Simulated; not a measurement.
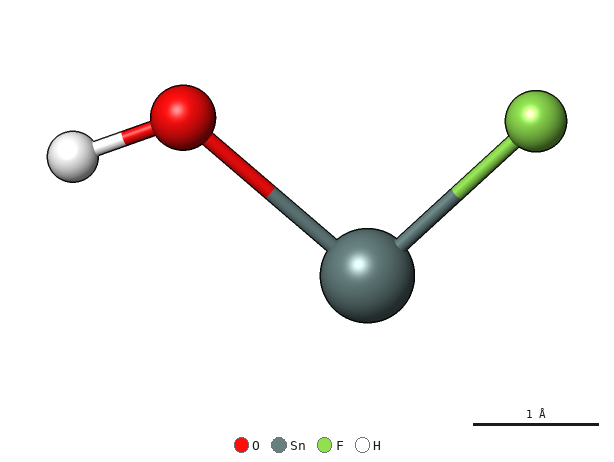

Starting geometry of the run.

Input:

```yaml
crystal:
  periodic: [false, false, false]
  atoms:
    - {symbol: O, position_ang: [-0.384643, 0.729550, -0.429696]}
    - {symbol: Sn, position_ang: [-0.047055, -1.058613, 0.323495]}
    - {symbol: F, position_ang: [1.729281, -0.591525, 0.929247]}
    - {symbol: H, position_ang: [-1.242083, 0.860290, -0.843247]}
basis:
  gaussian: {orbitals: def2-SVP}
hamiltonian: {xc: {name: PBE}, dispersion: d3bj}
md: {timestep: 0.5 fs, n_steps: 20, ensemble: nvt_langevin, temperature: 300, initial_velocities: maxwell_boltzmann, friction: 0.01, seed: 229}
```

It was started with:

```sh
dft run in.yaml --threads 4 --pin off --events-out ev --progress --plain --max-ram 10444MiB
```

Output (its end):

```
mean field -10604.58290651 eV, -389.7112337697 hartree, gradient 5.5e-5 eV, S^2 0.000000; 1 other end points of the search recorded, 0 dependent functions left out
the calculation of the forces begins
reference -10604.58293657 eV, -389.7112348743 hartree; 20, 20 occupied and 39, 39 virtual orbitals, 640 factors
md step    19: t =     9.50 fs  T =   202.4 K  F+E_penalty+E_count = -10604.63403176 eV  E_kin = 0.104642 eV  (27 SCF iters)
these checks for a lower state are left out or cut short: starts, cluster_reference, orbital_swaps, neighbouring_geometries, increment
640 factors; their error is unknown
mean field -10604.57069537 eV, -389.7107850186 hartree, gradient 5.6e-5 eV, S^2 0.000000; 0 other end points of the search recorded, 0 dependent functions left out
the calculation of the forces begins
reference -10604.57072537 eV, -389.7107861213 hartree; 20, 20 occupied and 39, 39 virtual orbitals, 640 factors
640 factors; their error is unknown
mean field -10604.57069537 eV, -389.7107850186 hartree, gradient 5.6e-5 eV, S^2 0.000000; 1 other end points of the search recorded, 0 dependent functions left out
the calculation of the forces begins
reference -10604.57072537 eV, -389.7107861213 hartree; 20, 20 occupied and 39, 39 virtual orbitals, 640 factors
md step    20: t =    10.00 fs  T =   160.5 K  F+E_penalty+E_count = -10604.62181272 eV  E_kin = 0.082972 eV  (27 SCF iters)
Total energy: -10604.62184273 eV, -389.7126646495 hartree
Atom 0 at    -0.424468     0.743570    -0.438773 Å, force     0.926612     0.544657     0.297910 eV/Å
Atom 1 at    -0.050106    -1.054598     0.325338 Å, force     0.542884    -0.688282     0.453647 eV/Å
Atom 2 at     1.788815    -0.596093     0.917543 Å, force    -0.220274    -0.048868    -0.034260 eV/Å
Atom 3 at    -1.251323     0.618600    -0.895887 Å, force    -1.249223     0.192493    -0.717296 eV/Å
Dipole moment:    -0.681461    -0.404004    -0.182993 e Å
```

The calculation finished and met its thresholds.

A run of the calculation behind this (4 atoms in its input) took 7 s of wall time on 4 threads of Arm Neoverse V2. The host was shared, and the program was a development build.
